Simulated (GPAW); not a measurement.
# A Mn chain with one O atom in line: converging a transmission, part 2 of 6

How do the numerical settings move the conductance of a Mn chain with one O atom in line?

GPAW 26.7.0; GPAW LCAO, PAW setups; Landauer transmission from Green's functions with principal layers (ASE), zero bias.

So far, conductance (G₀): step 2 (the reference run) 1.22; step 3 (k-points along the lead 2) 0.698.

### Step 4. K-points along the lead: lead_nz = 4

Input file run.py:

```python
import json
import numpy as np
from ase import Atoms
from ase.transport.calculators import TransportCalculator
from gpaw import GPAW, FermiDirac
from gpaw.lcao.tools import get_lcao_hamiltonian
from scipy.linalg import eigh

# The junction with lead layers at both ends, along the third cell vector
device = Atoms(
    ['Mn', 'Mn', 'Mn', 'Mn', 'Mn', 'Mn', 'O', 'Mn', 'Mn', 'Mn', 'Mn', 'Mn', 'Mn'],
    positions=[
        [4.50000, 4.50000, 1.25000],
        [4.50000, 4.50000, 3.75000],
        [4.50000, 4.50000, 6.25000],
        [4.50000, 4.50000, 8.75000],
        [4.50000, 4.50000, 11.25000],
        [4.50000, 4.50000, 13.75000],
        [4.50000, 4.50000, 15.43990],
        [4.50000, 4.50000, 17.12980],
        [4.50000, 4.50000, 19.62980],
        [4.50000, 4.50000, 22.12980],
        [4.50000, 4.50000, 24.62980],
        [4.50000, 4.50000, 27.12980],
        [4.50000, 4.50000, 29.62980]],
    cell=[[9.0, 0.0, 0.0], [0.0, 9.0, 0.0], [0.0, 0.0, 30.8798]],
    pbc=True,
    magmoms=[4.0, 4.0, 4.0, 4.0, 4.0, 4.0, 0.0, 4.0, 4.0, 4.0, 4.0, 4.0, 4.0])

# One principal layer of the lead: the first 4 atoms of the device
lead = Atoms(
    ['Mn', 'Mn', 'Mn', 'Mn'],
    positions=[
        [4.50000, 4.50000, 1.25000],
        [4.50000, 4.50000, 3.75000],
        [4.50000, 4.50000, 6.25000],
        [4.50000, 4.50000, 8.75000]],
    cell=[[9.0, 0.0, 0.0], [0.0, 9.0, 0.0], [0.0, 0.0, 10.0]],
    pbc=True,
    magmoms=[4.0, 4.0, 4.0, 4.0])

settings = dict(mode='lcao', basis='dzp', xc='LDA', h=0.18,
                occupations=FermiDirac(0.1), maxiter=250,
                mixer=dict(beta=0.05, nmaxold=8, weight=100.0),
                convergence=dict(density=0.0001))
energies = np.arange(-2, 2 + 1e-9, 0.05)
eta = 0.0001
n1, n2 = 1, 1
# k and -k transmit alike, so half of the mesh across the current serves
mesh = [(i, j) for i in range(n1) for j in range(n2) if (i, j) <= (-i % n1, -j % n2)]
weights = np.array([1 if (i, j) == (-i % n1, -j % n2) else 2 for i, j in mesh]) / (n1 * n2)


def ground_state(atoms, size, txt):
    atoms.calc = GPAW(kpts={'size': size, 'gamma': True}, symmetry={'tolerance': 1e-3}, txt=txt, **settings)
    atoms.get_potential_energy()
    return atoms.calc.get_fermi_level()


def blocks(atoms, fermi, points, nz, cells):
    """H - E_F S and S between cell 0 and the cells above it, at each point across the current."""
    kz = np.arange(nz) / nz
    calc = atoms.calc.fixed_density(kpts=[(*k, z) for k in points for z in kz], symmetry='off', txt=None)
    H, S = get_lcao_hamiltonian(calc)
    H = (H - fermi * S).reshape(len(H), len(points), nz, *S.shape[1:])
    S = S.reshape(H.shape[1:])
    phases = [np.exp(-2j * np.pi * kz * R) / nz for R in cells]
    return [(np.einsum('skzij,z->ksij', H, p), np.einsum('kzij,z->kij', S, p)) for p in phases]


def pair(a, b):
    return np.block([[a, b], [b.T.conj(), a]])


def count_channels(h, s, cells, nk=240):
    """Half the number of times that the lead's bands cross each energy, unfolded to its shortest repeat."""
    b = len(h) // cells
    bands = []
    for k in (np.arange(nk + 1) + 0.5) / nk:
        hk, sk = h[:b, :b].copy(), s[:b, :b].copy()
        for R in range(1, cells):
            phase, block = np.exp(2j * np.pi * k * R), slice(R * b, (R + 1) * b)
            hk += h[:b, block] * phase + (h[:b, block] * phase).T.conj()
            sk += s[:b, block] * phase + (s[:b, block] * phase).T.conj()
        bands.append(eigh(hk, sk, eigvals_only=True))
    below = np.array(bands)[:, :, None] < energies
    return (below[1:] != below[:-1]).sum((0, 1)) / 2


fermi_lead = ground_state(lead, (1, 1, 4), 'lead.txt')
fermi_device = ground_state(device, (1, 1, 3), 'device.txt')
T, channels, eigen, tail, misfit, shifts = [], [], [], 0.0, 0.0, []
for first in range(0, len(mesh), 328):
    points = [(i / n1, j / n2) for i, j in mesh[first:first + 328]]
    (H0k, S0k), (H1k, S1k), (H2k, _) = blocks(lead, fermi_lead, points, 5, range(3))
    [(Hk, Sk)] = blocks(device, fermi_device, points, 2, [0])
    tail = max(tail, abs(H2k).max())
    for H0, S0, H1, S1, H, S in zip(H0k, S0k, H1k, S1k, Hk, Sk):
        n = len(S0)
        # Shift the lead onto the potential of the device's first layer
        shift = ((H[:, 0, 0] - H0[:, 0, 0]) / S0[0, 0]).real.mean()
        shifts.append(shift)
        misfit = max(misfit, abs(H[:, :n, :n] - H0 - shift * S0).max())
        Tk, Ck, Ek = [], [], []
        for s in range(len(H)):
            t = s % len(H0)  # a lead without moments serves both spins
            h1, s1 = pair(H0[t] + shift * S0, H1[t] + shift * S1), pair(S0, S1)
            leads = dict(h1=h1, s1=s1, energies=energies, eta=eta, eta1=eta, eta2=eta)
            calc = TransportCalculator(h=H[s], s=S, eigenchannels=0, **leads)
            Tk.append(calc.get_transmission())
            Ck.append(count_channels(h1, s1, 8))
        T.append(Tk)
        channels.append(Ck)
        eigen.append(Ek)
T, channels = np.array(T), np.array(channels)
mean, open_channels = np.einsum('kse,k->se', T, weights), np.einsum('kse,k->se', channels, weights)

print(f'basis functions: device {len(S)}, principal layer {n}')
print(f'Fermi level: lead {fermi_lead:.4f} eV, device {fermi_device:.4f} eV; lead shifted by {np.mean(shifts):.4f} eV')
print(f'largest coupling past the next layer {tail:.2e} eV, largest misfit of the first layer {misfit:.3f} eV')
print('  E-E_F (eV)   ' + 'T up        T down      channels up  channels down')
for e, t, c in zip(energies, mean.T, open_channels.T):
    print(f'{e:10.3f}  ', *[f'{x:11.4e}' for x in t], *[f'{x:9.4f}' for x in c])

kT = 8.617333e-5 * 77
fine = np.linspace(energies[0], energies[-1], 4001)
both = np.exp(np.interp(fine, energies, np.log(np.maximum(mean.sum(0) * 2 / len(mean), 1e-30))))
fermi = lambda mu: 1 / (1 + np.exp(np.clip((fine - mu) / kT, -200, 200)))
slope = fermi(0) * (1 - fermi(0)) / kT
G = np.trapezoid(both * slope, fine) / 2
seebeck = -np.trapezoid(both * slope * fine, fine) / (2 * G * 77) * 1e6
print(f'conductance at 77 K: {G:.5g} G0 a cell; thermopower {seebeck:.4g} uV/K')
bias = [0.1, 0.2, 0.5, 1.0, 1.5, 2.0]
current = [38.74 * np.trapezoid(both * (fermi(V / 2) - fermi(-V / 2)), fine) for V in bias]
for V, I in zip(bias, current):
    print(f'current from the zero-bias T(E) at {V} V: {I:.5g} uA')
zero = abs(energies).argmin()
json.dump(dict(energies=energies.tolist(), T=mean.tolist(), channels=open_channels.tolist(), G=G, seebeck=seebeck,
               bias=bias, current=current, tail=tail, misfit=misfit, shift=np.mean(shifts), n_device=len(S), n_lead=n,
               fermi=[fermi_lead, fermi_device], energy=device.get_potential_energy(),
               moments=device.get_magnetic_moments().tolist(), mesh=mesh, weights=weights.tolist(),
               T_k=T[:, :, zero].tolist(), eigen=np.array(eigen[0]).tolist()), open('result.json', 'w'))
```

On the command line:

```sh
$ OMP_NUM_THREADS=1 OPENBLAS_NUM_THREADS=1 python run.py
```

What it wrote:

```text
basis functions: device 361, principal layer 116
Fermi level: lead -2.4958 eV, device -2.5614 eV; lead shifted by 0.0186 eV
largest coupling past the next layer 1.45e-07 eV, largest misfit of the first layer 0.078 eV
  E-E_F (eV)   T up        T down      channels up  channels down
    -2.000    2.1285e+00  4.0955e-02    4.0000    1.0000
    -1.950    2.0348e+00  4.2685e-02    4.0000    1.0000
    -1.900    1.9384e+00  4.4311e-02    4.0000    1.0000
    -1.850    1.8310e+00  4.5829e-02    4.0000    1.0000
    -1.800    1.7790e+00  4.7236e-02    4.0000    1.0000
    -1.750    1.6032e+00  4.8532e-02    4.0000    1.0000
    -1.700    1.5297e+00  4.9719e-02    4.0000    1.0000
    -1.650    1.3434e+00  5.0802e-02    4.0000    1.0000
    -1.600    1.2429e+00  5.1786e-02    4.0000    1.0000
    -1.550    1.1761e+00  5.2678e-02    4.0000    1.0000
    -1.500    1.1235e+00  5.3484e-02    4.0000    1.0000
    -1.450    9.4804e-01  5.4210e-02    4.0000    1.0000
    -1.400    8.2271e-01  5.4863e-02    3.0000    1.0000
    -1.350    5.7043e-01  5.5445e-02    1.0000    1.0000
    -1.300    7.1414e-01  5.5960e-02    1.0000    1.0000
    -1.250    8.4431e-01  5.6409e-02    1.0000    1.0000
[...]
1.650    2.8386e-01  9.5956e-01    3.0000    2.0000
     1.700    2.6928e-01  7.6123e-01    3.0000    2.0000
     1.750    2.5604e-01  6.5942e-01    3.0000    1.0000
     1.800    2.5171e-01  7.1151e-01    2.0000    1.0000
     1.850    2.5181e-01  7.5379e-01    2.0000    1.0000
     1.900    2.5223e-01  7.7727e-01    2.0000    1.0000
     1.950    2.5249e-01  7.9074e-01    2.0000    1.0000
     2.000    2.5207e-01  7.9736e-01    2.0000    1.0000
conductance at 77 K: 1.2491 G0 a cell; thermopower -7.639 uV/K
current from the zero-bias T(E) at 0.1 V: 9.4101 uA
current from the zero-bias T(E) at 0.2 V: 18.057 uA
current from the zero-bias T(E) at 0.5 V: 38.025 uA
current from the zero-bias T(E) at 1.0 V: 70.724 uA
current from the zero-bias T(E) at 1.5 V: 105.74 uA
current from the zero-bias T(E) at 2.0 V: 144.5 uA
```

The job ended after 3.5 min (1 thread of Arm Neoverse V2, shared host; peak memory 2.1 GiB).

Numbers from this step:

- conductance: 1.249 G₀
- largest coupling past the next principal layer: 1.45e-7 eV
- largest misfit of the first principal layer: 0.07815 eV
- shift that aligns the lead: 0.01856 eV
- transmission at the Fermi level, spin up: 0.3486
- transmission at the Fermi level, spin down: 2.193
- lead channels, spin down: 4

Each spin. The transmission, zone mean by energy, zero at the Fermi level:

| energy (eV) | T, spin up | T, spin down |
| --- | --- | --- |
| -2.0000 | 2.13 | 0.0410 |
| -1.7500 | 1.60 | 0.0485 |
| -1.5000 | 1.12 | 0.0535 |
| -1.2500 | 0.844 | 0.0564 |
| -1.1000 | 0.997 | 0.0574 |
| -1.0000 | 0.934 | 0.0577 |
| -0.7500 | 0.688 | 0.0579 |
| -0.5000 | 0.516 | 0.0612 |
| -0.2500 | 0.411 | 0.0990 |
| 0.0000 | 0.349 | 2.19 |
| 0.2500 | 0.308 | 2.52 |
| 0.5000 | 0.276 | 2.57 |
| 0.7500 | 0.338 | 2.76 |
| 1.0000 | 0.347 | 2.89 |
| 1.2000 | 0.385 | 2.92 |
| 1.2500 | 0.387 | 2.76 |
| 1.3000 | 0.387 | 1.82 |
| 1.5000 | 0.334 | 1.02 |
| 1.7500 | 0.256 | 0.659 |
| 2.0000 | 0.252 | 0.797 |

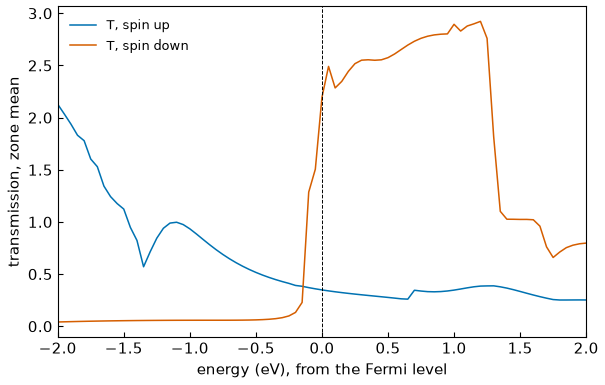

Transmission, zone mean against energy.

Crossings of the lead's bands, unfolded to its shortest repeat. The open channels, zone mean by energy, zero at the Fermi level:

| energy (eV) | channels, spin up | channels, spin down |
| --- | --- | --- |
| -2.000 | 4 | 1 |
| -1.800 | 4 | 1 |
| -1.600 | 4 | 1 |
| -1.400 | 3 | 1 |
| -1.200 | 1 | 1 |
| -1.000 | 1 | 1 |
| -0.800 | 1 | 1 |
| -0.600 | 1 | 1 |
| -0.400 | 1 | 1 |
| -0.200 | 1 | 1 |
| 0.000 | 1 | 4 |
| 0.200 | 1 | 4 |
| 0.400 | 1 | 4 |
| 0.600 | 1 | 4 |
| 0.800 | 3 | 4 |
| 1.000 | 3 | 4 |
| 1.200 | 3 | 6 |
| 1.400 | 3 | 4 |
| 1.600 | 3 | 2 |
| 1.800 | 2 | 1 |
| 2.000 | 2 | 1 |

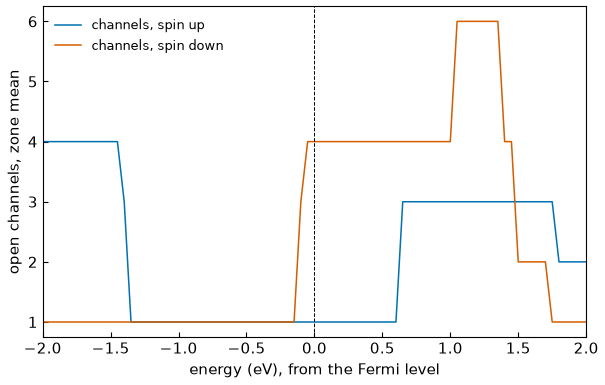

Open channels, zone mean against energy.

Not self-consistent under bias; the bias window is split evenly. Current through one cell, from the zero-bias transmission against bias:

| bias (V) | current through one cell, from the zero-bias transmission (μA) |
| --- | --- |
| 0.100 | 9.41 |
| 0.200 | 18.1 |
| 0.500 | 38.0 |
| 1.000 | 70.7 |
| 1.500 | 106 |
| 2.000 | 144 |

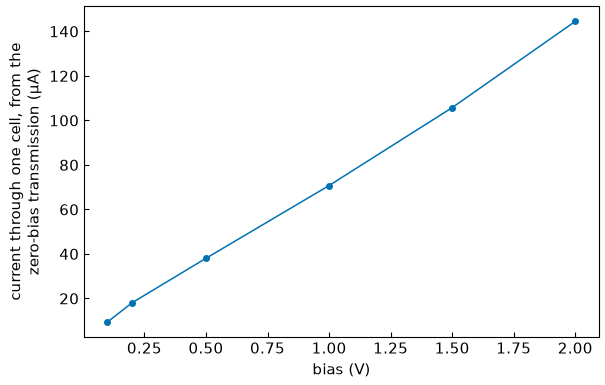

Current through one cell, from the zero-bias transmission against bias.

The conductance, 1.25 G₀, lies 2.3 % above that of the base run.

### Step 5. K-points along the lead: lead_nz = 8

Edit run.py of step 4 so:

```diff
@@ -89,3 +89,3 @@
 
-fermi_lead = ground_state(lead, (1, 1, 4), 'lead.txt')
+fermi_lead = ground_state(lead, (1, 1, 8), 'lead.txt')
 fermi_device = ground_state(device, (1, 1, 3), 'device.txt')
```

What it wrote:

```text
basis functions: device 361, principal layer 116
Fermi level: lead -2.4667 eV, device -2.5614 eV; lead shifted by -0.0078 eV
largest coupling past the next layer 1.46e-07 eV, largest misfit of the first layer 0.047 eV
  E-E_F (eV)   T up        T down      [channel counts left out]
    -2.000    2.1325e+00  4.1118e-02
    -1.950    2.0319e+00  4.2971e-02
    -1.900    1.9282e+00  4.4692e-02
[...]
1.950    2.5597e-01  7.9533e-01
     2.000    2.5045e-01  7.9956e-01
conductance at 77 K: 1.2219 G0 a cell; thermopower -1.041 uV/K
current from the zero-bias T(E) at 0.1 V: 9.495 uA
current from the zero-bias T(E) at 0.2 V: 17.676 uA
current from the zero-bias T(E) at 0.5 V: 37.335 uA
current from the zero-bias T(E) at 1.0 V: 69.831 uA
current from the zero-bias T(E) at 1.5 V: 104.81 uA
current from the zero-bias T(E) at 2.0 V: 143.6 uA
```

Run time: 3.7 min. Hardware: 1 thread; peak memory 2.1 GiB.

The conductance equals that of the base run to 0.2 %.

### Step 6. Varying the k-points along the lead: lead_nz = 30

Edit run.py of step 5 so:

```diff
@@ -89,3 +89,3 @@
 
-fermi_lead = ground_state(lead, (1, 1, 8), 'lead.txt')
+fermi_lead = ground_state(lead, (1, 1, 30), 'lead.txt')
 fermi_device = ground_state(device, (1, 1, 3), 'device.txt')
```

What it wrote:

```text
basis functions: device 361, principal layer 116
Fermi level: lead -2.4587 eV, device -2.5614 eV; lead shifted by -0.0138 eV
largest coupling past the next layer 1.47e-07 eV, largest misfit of the first layer 0.061 eV
  E-E_F (eV)   T up        T down      [channel counts left out]
    -2.000    2.1323e+00  4.1035e-02
    -1.950    2.0279e+00  4.3004e-02
    -1.900    1.9189e+00  4.4835e-02
[...]
1.950    2.5690e-01  7.9458e-01
     2.000    2.5012e-01  7.9909e-01
conductance at 77 K: 1.1663 G0 a cell; thermopower -0.0813 uV/K
current from the zero-bias T(E) at 0.1 V: 9.3032 uA
current from the zero-bias T(E) at 0.2 V: 17.736 uA
current from the zero-bias T(E) at 0.5 V: 37.733 uA
current from the zero-bias T(E) at 1.0 V: 70.202 uA
current from the zero-bias T(E) at 1.5 V: 105.17 uA
current from the zero-bias T(E) at 2.0 V: 143.95 uA
```

It took 4.2 min on 1 thread; peak memory 2.1 GiB.

Each spin. The transmission, zone mean by energy, zero at the Fermi level:

| energy (eV) | T, spin up | T, spin down |
| --- | --- | --- |
| -2.000 | 2.13 | 0.0410 |
| -1.500 | 1.11 | 0.0546 |
| -1.100 | 0.997 | 0.0579 |
| -1.000 | 0.930 | 0.0580 |
| -0.500 | 0.519 | 0.0606 |
| 0.000 | 0.353 | 1.94 |
| 0.500 | 0.271 | 2.61 |
| 1.000 | 0.372 | 2.87 |
| 1.100 | 0.377 | 2.88 |
| 1.500 | 0.339 | 1.02 |
| 2.000 | 0.250 | 0.799 |

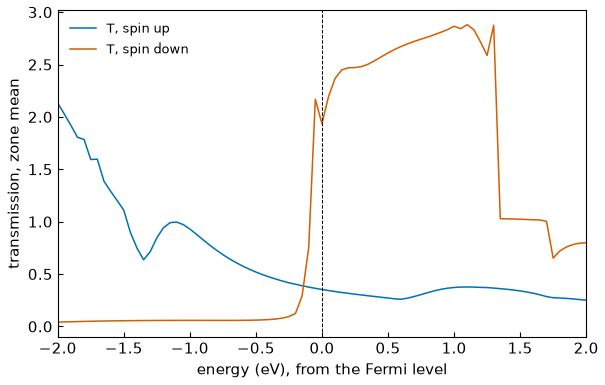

Transmission, zone mean against energy.

The conductance, 1.17 G₀, lies 4.5 % below that of the base run.

### Step 7. Convergence in the k-points along the lead

The runs and the base run on one axis.

This step: convergence of the conductance (GPAW 26.7.0).

The conductance by k-points along the lead:

| k-points along the lead | conductance (G₀) |
| --- | --- |
| 2.0 | 0.698 |
| 4.0 | 1.25 |
| 8.0 | 1.22 |
| 11.0 | 1.22 |
| 30.0 | 1.17 |

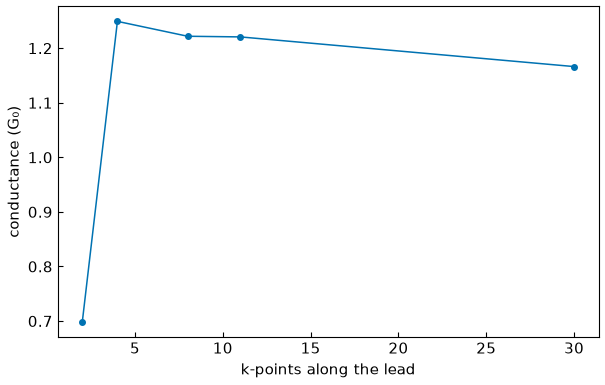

Conductance against k-points along the lead.

[end of part 2 of 6]

[Logs are printed without paths, hosts, clocks, repeated set-up lines and the standing remarks that a program may print on its own settings, such as how far it seeks lower states.]

[Hosts, paths, dates, database ids (printed as entryN), source tags and the programs' standing remarks are cut or masked in the printed files.]
